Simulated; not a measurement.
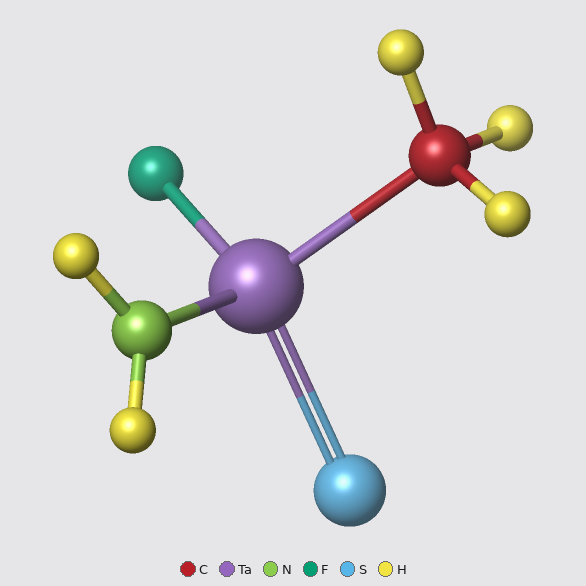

The structure as it stands in the input.

Input:

```yaml
crystal:
  periodic: [false, false, false]
  atoms:
    - {symbol: C, position_ang: [-1.299390, -0.828121, -0.204978]}
    - {symbol: Ta, position_ang: [0.294357, 0.573447, -0.514552]}
    - {symbol: N, position_ang: [1.548859, 0.282890, 0.956273]}
    - {symbol: F, position_ang: [0.990426, 0.224736, -2.222861]}
    - {symbol: S, position_ang: [-0.588049, 2.528111, -0.259230]}
    - {symbol: H, position_ang: [-1.793201, -0.678691, 0.758139]}
    - {symbol: H, position_ang: [-0.917139, -1.855302, -0.245116]}
    - {symbol: H, position_ang: [-2.052569, -0.707452, -0.991457]}
    - {symbol: H, position_ang: [1.717600, 0.914659, 1.725333]}
    - {symbol: H, position_ang: [2.182006, -0.505277, 1.001448]}
basis:
  gaussian: {orbitals: def2-SVP}
hamiltonian: {xc: {name: revPBE}}
md: {timestep: 1 fs, n_steps: 50, ensemble: nvt_nose_hoover, temperature: 1500, initial_velocities: maxwell_boltzmann, seed: 958}
```

It was started with:

```sh
dft run in.yaml --threads 4 --pin off --events-out ev --progress --plain --max-ram 10444MiB
```

Output (its end):

```
mean field -17706.77006069 eV, -650.7117976506 hartree, gradient 1.2e-5 eV, S^2 0.000000; 0 other end points of the search recorded, 0 dependent functions left out
the calculation of the forces begins
reference -17706.77013634 eV, -650.7118004307 hartree; 28, 28 occupied and 89, 89 virtual orbitals, 1277 factors
1277 factors; their error is unknown
mean field -17706.77006069 eV, -650.7117976506 hartree, gradient 1.5e-5 eV, S^2 0.000000; 1 other end points of the search recorded, 0 dependent functions left out
the calculation of the forces begins
reference -17706.77013634 eV, -650.7118004307 hartree; 28, 28 occupied and 89, 89 virtual orbitals, 1277 factors
md step    50: t =    50.00 fs  T =   495.9 K  F+E_penalty+E_count = -17706.77006069 eV  E_kin = 0.512831 eV  conserved = -17706.32775838 eV  (34 SCF iters)
Total energy: -17706.77013634 eV, -650.7118004307 hartree
Atom 0 at    -1.549039    -0.790663     0.014882 Å, force     1.141219    -0.868608     0.511206 eV/Å
Atom 1 at     0.280552     0.526482    -0.490967 Å, force    -1.630882     0.313907     0.880916 eV/Å
Atom 2 at     1.752142     0.189038     0.807933 Å, force    -3.875828    -2.109321     0.911750 eV/Å
Atom 3 at     1.093210     0.693023    -2.144781 Å, force     0.507119    -0.769781    -1.386903 eV/Å
Atom 4 at    -0.550642     2.550194    -0.482578 Å, force     0.023611     0.077921     0.654934 eV/Å
Atom 5 at    -2.215638    -0.448192     0.910010 Å, force     0.751371    -0.277898    -1.469426 eV/Å
Atom 6 at    -0.924146    -1.704186     0.445249 Å, force    -1.020309     0.947725    -0.616058 eV/Å
Atom 7 at    -2.149949    -1.200694    -0.881777 Å, force     0.485657     0.544291     1.116882 eV/Å
Atom 8 at     1.306454    -0.329752     1.669196 Å, force     1.513956     1.151482    -1.435065 eV/Å
Atom 9 at     2.621130     0.610856     0.945566 Å, force     2.104086     0.990281     0.831766 eV/Å
Dipole moment:     0.335945    -0.705867     0.455438 e Å
```

Self-consistency was reached.

Run time: a run of the calculation behind this (10 atoms in its input) took 80 s of wall time on 4 threads of Arm Neoverse V1. The host was shared, and the program was a development build.
